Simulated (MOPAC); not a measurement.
# Si2H3BrOF2 (SMILES F[Si](F)(Br)O[SiH3]), step by step

We compute a geometry optimisation (singlet Si2H3BrOF2, PM6-D3), then a geometry optimisation (singlet Si2H3BrOF2, PM6-D3), then a calculation of the kind “saddle” (singlet Si2H3BrOF2, PM6-D3), then a transition-state search (singlet Si2H3BrOF2, PM6-D3), then vibrational wavenumbers (singlet Si2H3BrOF2, PM6-D3), then a reaction path (singlet Si2H3BrOF2, PM6-D3) of BrF2H3OSi2. 

The results are computed with MOPAC 23.2.5.

6 further runs of the same task are left out: 1 that didn't finish, 5 set aside as unsound or not needed.

**1. The structure to begin with**

The species is Si2H3BrOF2 (9 atoms), meant as a singlet with charge 0. As SMILES, `F[Si](F)(Br)O[SiH3]`. Geometry: a rough force-field guess. This is one conformer, not always the lowest. The run starts from this shape.

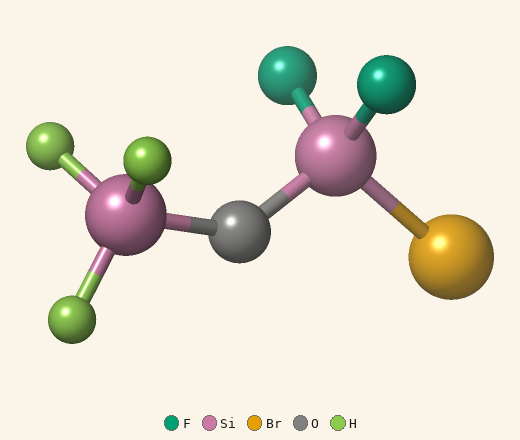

Viewed from a chosen angle; fluorine teal, silicon pink, bromine amber, oxygen grey, hydrogen green.

**2. A geometry optimisation at PM6-D3 (run 1)**

File run.mop:

```
GNORM=0.2 CYCLES=200 PM6-D3 AUX(PRECISION=9) THREADS=1
job BrF2H3OSi2
F[Si](F)(Br)O[SiH3]
F     -1.509600 1    -1.751600 1     0.218600 1
Si    -0.890500 1    -0.777900 1    -0.908300 1
F      0.231700 1    -1.587900 1    -1.677300 1
Br    -2.341200 1    -0.110400 1    -2.359500 1
O     -0.223500 1     0.537000 1    -0.198000 1
Si     0.927900 1     0.845300 1     0.958700 1
H      2.256400 1     0.294100 1     0.503900 1
H      1.090900 1     2.307700 1     1.168100 1
H      0.546500 1     0.197400 1     2.276800 1
```

Command:

```console
mopac run.mop
```

run.out:

```text
MOPAC v23.2.5
PM6-D3 CALCULATION RESULTS
[...]
 *  GNORM      - EXIT WHEN GRADIENT NORM DROPS BELOW 0.200
[...]
           Empirical Formula: H3 O F2 Si2 Br  =     9 atoms
      MOLECULAR POINT GROUP   :   C1
[...]
 CYCLE:     1 TIME:   0.016 TIME LEFT:  2.00D  GRAD.:    80.304 HEAT: -309.9697
[...]
 CYCLE:    39 TIME:   0.008 TIME LEFT:  2.00D  GRAD.:     0.145 HEAT: -319.0293
[...]
     SCF FIELD WAS ACHIEVED
[...]
          FINAL HEAT OF FORMATION =       -319.02929 KCAL/MOL =   -1334.81856 KJ/MOL
          COSMO AREA              =        159.02 SQUARE ANGSTROMS
          COSMO VOLUME            =        155.64 CUBIC ANGSTROMS
          GRADIENT NORM           =          0.14471          =       0.04824 PER ATOM
          IONIZATION POTENTIAL    =         11.223475 EV
          HOMO LUMO ENERGIES (EV) =        -11.223 -0.378
          NO. OF FILLED LEVELS    =         19
          MOLECULAR WEIGHT        =        193.0949         POINT GROUP:  C1
[...]
                             CARTESIAN COORDINATES
   1    F       -1.602641302    -1.914475903    -0.002742955
   2   Si       -0.897032792    -0.898831704    -0.964671517
   3    F        0.121007800    -1.768805076    -1.777953175
   4   Br       -2.262011407     0.073405802    -2.210046220
   5    O       -0.034868778     0.088462509    -0.043131848
   6   Si        0.909243416     1.059565827     0.964028731
   7    H        2.307072040     0.666066286     0.782709941
   8    H        0.684819342     2.444098485     0.545519501
   9    H        0.462779168     0.839406381     2.340256275
           Empirical Formula: H3 O F2 Si2 Br  =     9 atoms
      MOLECULAR POINT GROUP   :   C1
[...]
              NET ATOMIC CHARGES AND DIPOLE CONTRIBUTIONS
  ATOM NO.   TYPE          CHARGE      No. of ELECS.   s-Pop       p-Pop       d-Pop
    1          F          -0.255680        7.2557     1.92959     5.32609
    2         Si           0.716450        3.2836     0.83696     1.05656     1.39003
    3          F          -0.255673        7.2557     1.92958     5.32609
    4         Br          -0.069890        7.0699     1.94375     5.12263     0.00351
    5          O          -0.466463        6.4665     1.59390     4.87256
    6         Si           0.387082        3.6129     1.16729     1.65748     0.78814
    7          H          -0.017937        1.0179     1.01794
    8          H          -0.019584        1.0196     1.01958
    9          H          -0.018306        1.0183     1.01831
 DIPOLE           X         Y         Z       TOTAL
 POINT-CHG.     0.957     2.816     1.173     3.197
 HYBRID        -0.666    -0.837    -0.723     1.291
 SUM            0.290     1.979     0.451     2.050
[...]
 * JOB ENDED NORMALLY *
[...]
```

Wall time 0.36 s (1 thread of Arm Neoverse N1, shared host).

Step by step:

```csv
step,energy from the first frame kept (eV),largest force (eV/Å)
0,0.0000,2.3514
2,-0.2161,0.9074
4,-0.2364,0.8931
6,-0.2609,0.2001
8,-0.2762,0.2478
10,-0.3086,0.2935
12,-0.3300,0.2252
14,-0.3493,0.1837
16,-0.3680,0.2842
18,-0.3791,0.1739
20,-0.3857,0.1458
22,-0.3887,0.0752
24,-0.3900,0.0313
26,-0.3906,0.0272
28,-0.3911,0.0357
30,-0.3915,0.0196
32,-0.3920,0.0339
34,-0.3926,0.0204
36,-0.3928,0.0142
38,-0.3929,0.0032
```

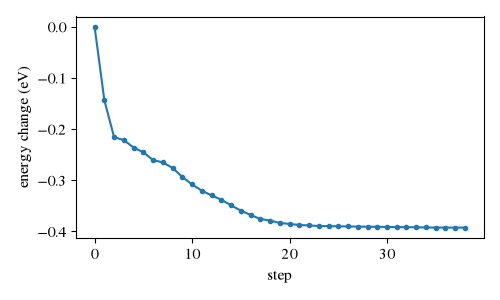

Energy along the run.

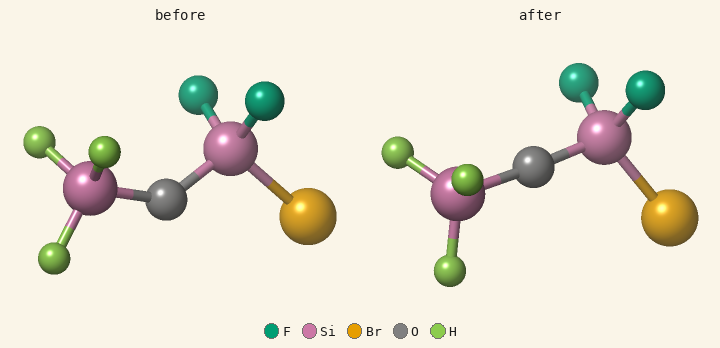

Before and after, at one scale.

After the run. Bond lengths: F1–Si2 1.567 Å, Si2–F3 1.567 Å, Si2–Br4 2.088 Å, Si2–O5 1.602 Å, O5–Si6 1.688 Å, Si6–H7 1.463 Å, Si6–H8 1.464 Å, Si6–H9 1.463 Å. Some angles: F1–Si2–F3 104.6°, F1–Si2–Br4 111.9°, F1–Si2–O5 106.8°, F3–Si2–Br4 111.9°, F3–Si2–O5 106.9°, Br4–Si2–O5 114.1°, Si2–O5–Si6 177.1°, O5–Si6–H7 107.8°, O5–Si6–H8 106.7°, O5–Si6–H9 107.7°.

**3. Base: a geometry optimisation at PM6-D3 (run 2)**

Edit run.mop of step 2 so:

```diff
@@ -1,4 +1,4 @@
-GNORM=0.2 CYCLES=200 PM6-D3 AUX(PRECISION=9) THREADS=1
-job BrF2H3OSi2
-F[Si](F)(Br)O[SiH3]
+PM6-D3 CYCLES=200 GNORM=0.2 THREADS=1 AUX(PRECISION=6)
+PM6-D3 optimise
+
 F     -1.509600 1    -1.751600 1     0.218600 1
@@ -11,2 +11,2 @@
 H      1.090900 1     2.307700 1     1.168100 1
-H      0.546500 1     0.197400 1     2.276800 1
+H     -1.050661 1    -0.047526 1     0.102690 1
```

Command:

```console
mopac run.mop
```

run.out:

```text
MOPAC v23.2.5
PM6-D3 CALCULATION RESULTS
[...]
 *  GNORM      - EXIT WHEN GRADIENT NORM DROPS BELOW 0.200
[...]
           Empirical Formula: H3 O F2 Si2 Br  =     9 atoms
      MOLECULAR POINT GROUP   :   C1
[...]
 CYCLE:     1 TIME:   0.023 TIME LEFT:  2.00D  GRAD.:   365.266 HEAT: -112.8620
[...]
 CYCLE:   117 TIME:   0.008 TIME LEFT:  2.00D  GRAD.:     0.129 HEAT: -232.9767
[...]
     SCF FIELD WAS ACHIEVED
[...]
          FINAL HEAT OF FORMATION =       -232.97667 KCAL/MOL =    -974.77439 KJ/MOL
          COSMO AREA              =        156.95 SQUARE ANGSTROMS
          COSMO VOLUME            =        157.83 CUBIC ANGSTROMS
          GRADIENT NORM           =          0.12857          =       0.04286 PER ATOM
          IONIZATION POTENTIAL    =          7.170684 EV
          HOMO LUMO ENERGIES (EV) =         -7.171 -1.511
          NO. OF FILLED LEVELS    =         19
          MOLECULAR WEIGHT        =        193.0949         POINT GROUP:  Cs
[...]
                             CARTESIAN COORDINATES
   1    F       -2.146401883    -1.769612218    -0.125113537
   2   Si       -0.974074562    -1.063242981    -0.881187727
   3    F       -0.110516871    -2.246580791    -1.427665545
   4   Br       -1.566103793     0.295867262    -2.304691639
   5    O       -0.028460995    -0.344053083     0.335729430
   6   Si        0.631620823     1.543650645     0.673792314
   7    H        1.243287917     1.794550744    -0.712930489
   8    H       -0.719488056     2.258906794     0.522046977
   9    H        0.350123717    -0.848439651     1.120371324
           Empirical Formula: H3 O F2 Si2 Br  =     9 atoms
      MOLECULAR POINT GROUP   :   Cs
[...]
              NET ATOMIC CHARGES AND DIPOLE CONTRIBUTIONS
  ATOM NO.   TYPE          CHARGE      No. of ELECS.   s-Pop       p-Pop       d-Pop
    1          F          -0.256963        7.2570     1.92916     5.32780
    2         Si           0.790041        3.2100     0.87038     1.04269     1.29689
    3          F          -0.256841        7.2568     1.92914     5.32770
    4         Br           0.000413        6.9996     1.93674     5.05887     0.00398
    5          O          -0.447538        6.4475     1.63837     4.80917
    6         Si          -0.215013        4.2150     1.70451     2.25640     0.25411
    7          H          -0.011778        1.0118     1.01178
    8          H          -0.011821        1.0118     1.01182
    9          H           0.409501        0.5905     0.59050
 DIPOLE           X         Y         Z       TOTAL
 POINT-CHG.    -0.846    -1.832    -0.636     2.115
 HYBRID        -0.784    -0.057    -1.225     1.456
 SUM           -1.630    -1.889    -1.861     3.113
[...]
 * JOB ENDED NORMALLY *
[...]
```

It took 1 s on 1 thread of Arm Neoverse N1, shared host.

Steps, from the record of the run:

```csv
step,energy from the first frame kept (eV),largest force (eV/Å)
0,0.0000,10.7995
5,-4.6428,1.4494
10,-4.9335,0.3100
15,-5.0183,0.2528
20,-5.0637,0.2959
25,-5.1032,0.1878
30,-5.1171,0.1014
35,-5.1243,0.1540
40,-5.1356,0.0561
45,-5.1431,0.0694
50,-5.1463,0.0498
55,-5.1485,0.0506
60,-5.1506,0.0472
65,-5.1571,0.0529
70,-5.1674,0.1768
75,-5.1764,0.1085
80,-5.1881,0.1387
85,-5.1979,0.0414
90,-5.2031,0.1026
95,-5.2067,0.0250
100,-5.2079,0.0261
105,-5.2083,0.0088
110,-5.2085,0.0109
115,-5.2087,0.0081
116,-5.2087,0.0025
```

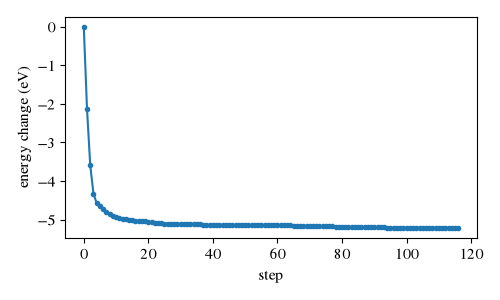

Energy along the run.

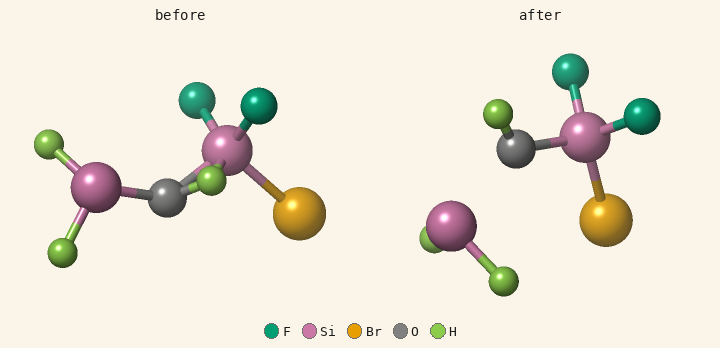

Before and after, at one scale.

After the run. Bond lengths: F1–Si2 1.564 Å, Si2–F3 1.564 Å, Si2–Br4 2.055 Å, Si2–O5 1.701 Å, O5–Si6 2.028 Å, Si6–H7 1.536 Å, Si6–H8 1.536 Å, O5–H9 1.007 Å. Some angles: F1–Si2–F3 104.0°, F1–Si2–Br4 114.7°, F1–Si2–O5 105.2°, F3–Si2–Br4 114.7°, F3–Si2–O5 105.3°, Br4–Si2–O5 112.1°, Si2–O5–Si6 133.9°, Si2–O5–H9 123.7°, Si6–O5–H9 102.4°, O5–Si6–H7 97.5°.

**4. A calculation of the kind “saddle” at PM6-D3 (run 3)**

File brf2h3osi2.mop:

```
XYZ SADDLE BAR=0.05 SINGLET PM6-D3 AUX(PRECISION=6) T=10M THREADS=1
BrF2H3OSi2

F     -1.602641    -1.914476    -0.002743
Si    -0.897033    -0.898832    -0.964672
F      0.121008    -1.768805    -1.777953
Br    -2.262011     0.073406    -2.210046
O     -0.034869     0.088463    -0.043132
Si     0.909243     1.059566     0.964029
H      2.307072     0.666066     0.782710
H      0.684819     2.444098     0.545520
H      0.462779     0.839406     2.340256

F     -2.146402    -1.769612    -0.125114
Si    -0.974075    -1.063243    -0.881188
F     -0.110517    -2.246581    -1.427666
Br    -1.566104     0.295867    -2.304692
O     -0.028461    -0.344053     0.335729
Si     0.631621     1.543651     0.673792
H      1.243288     1.794551    -0.712930
H     -0.719488     2.258907     0.522047
H      0.350124    -0.848440     1.120371
```

Command:

```console
mopac brf2h3osi2.mop
```

brf2h3osi2.out:

```text
MOPAC v23.2.5
PM6-D3 CALCULATION RESULTS
[...]
           Empirical Formula: H3 O F2 Si2 Br  =     9 atoms
      MOLECULAR POINT GROUP   :   C1
[...]
 GRADIENT NORM       0.128758
[...]
 GRADIENT NORM       1.564929
[...]
          GRADIENT NORM           =          7.63539          =       2.54513 PER ATOM
[...]
          NO. OF FILLED LEVELS    =         19
[...]
     SCF FIELD WAS ACHIEVED
[...]
          FINAL HEAT OF FORMATION =       -229.40449 KCAL/MOL =    -959.82840 KJ/MOL
          COSMO AREA              =        155.52 SQUARE ANGSTROMS
          COSMO VOLUME            =        155.52 CUBIC ANGSTROMS
          GRADIENT NORM           =          5.39560          =       1.79853 PER ATOM
          IONIZATION POTENTIAL    =          7.540460 EV
          HOMO LUMO ENERGIES (EV) =         -7.540 -1.396
          NO. OF FILLED LEVELS    =         19
          MOLECULAR WEIGHT        =        193.0949         POINT GROUP:  Cs
[...]
                             CARTESIAN COORDINATES
   1    F       -2.158770301    -1.826155638    -0.135210450
   2   Si       -1.017044531    -1.117861957    -0.937194688
   3    F       -0.110035636    -2.272058562    -1.476934195
   4   Br       -1.684687300     0.193380009    -2.394834519
   5    O       -0.098082239    -0.321893852     0.200435243
   6   Si        0.592271147     1.376902710     0.656964963
   7    H        1.340680104     1.840832937    -0.577671534
   8    H       -0.617900369     2.293281469     0.698405451
   9    H        0.465412670    -0.538881851     1.210051428
           Empirical Formula: H3 O F2 Si2 Br  =     9 atoms
      MOLECULAR POINT GROUP   :   Cs
[...]
              NET ATOMIC CHARGES AND DIPOLE CONTRIBUTIONS
  ATOM NO.   TYPE          CHARGE      No. of ELECS.   s-Pop       p-Pop       d-Pop
    1          F          -0.257015        7.2570     1.92913     5.32789
    2         Si           0.739329        3.2607     0.87974     1.04974     1.33119
    3          F          -0.255965        7.2560     1.92902     5.32694
    4         Br          -0.035440        7.0354     1.94005     5.09159     0.00380
    5          O          -0.489937        6.4899     1.67799     4.81195
    6         Si          -0.112101        4.1121     1.58524     2.18031     0.34655
    7          H          -0.021081        1.0211     1.02108
    8          H          -0.021071        1.0211     1.02107
    9          H           0.453280        0.5467     0.54672
 DIPOLE           X         Y         Z       TOTAL
 POINT-CHG.     0.327    -0.530     0.859     1.062
 HYBRID        -0.853     0.299    -1.463     1.720
 SUM           -0.525    -0.232    -0.604     0.833
[...]
 * JOB ENDED NORMALLY *
[...]
```

Run time: 3.3 s. Hardware: 1 thread of Arm Neoverse N1, shared host.

(Continued in part 2 of 2.)
